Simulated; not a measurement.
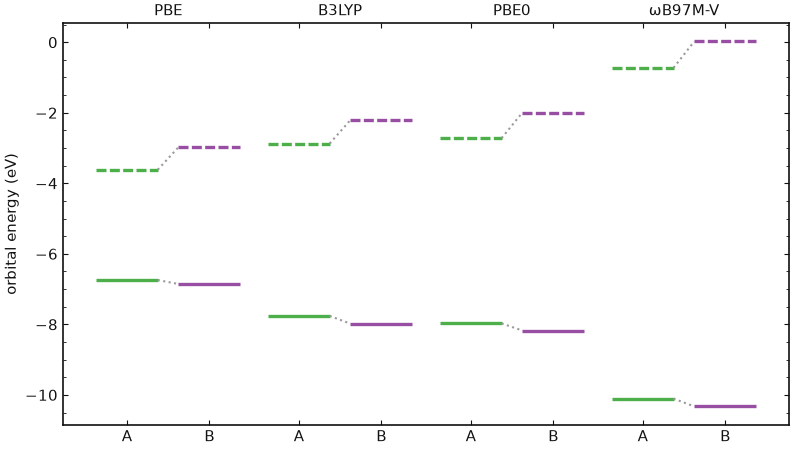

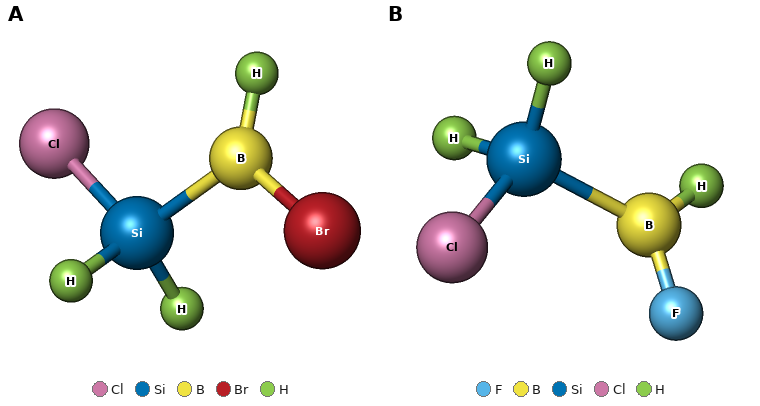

One change: A, BSiH₃BrCl (SMILES Cl[SiH2]BBr), becomes B, BSiH₃ClF (SMILES FB[SiH2]Cl). Br on B is replaced by F. HOMO (solid) and LUMO (dashed) computed in def2-TZVPP at PBE0-D4/def2-TZVP geometries, both minima by their frequencies, gas phase. Empty levels above zero depend strongly on the basis.

What does the change do to HOMO and LUMO?

Answer. PBE: the HOMO falls by 0.11 eV, the LUMO rises by 0.64 eV, and the separation goes from 3.13 to 3.88 eV. B3LYP: the HOMO falls by 0.22 eV, the LUMO rises by 0.66 eV, and the separation goes from 4.89 to 5.77 eV. PBE0: the HOMO falls by 0.20 eV, the LUMO rises by 0.72 eV, and the separation goes from 5.26 to 6.18 eV. ωB97M-V: the HOMO falls by 0.22 eV, the LUMO rises by 0.75 eV, and the separation goes from 9.38 to 10.35 eV.

Do the functionals agree on the effect?

Answer. They agree on the direction for both levels; the HOMO shift lies between −0.22 and −0.11 eV and the LUMO shift between 0.64 and 0.75 eV, while the separations themselves differ by up to 6.5 eV between functionals.

Known limits of this run: one conformer of each flexible molecule.
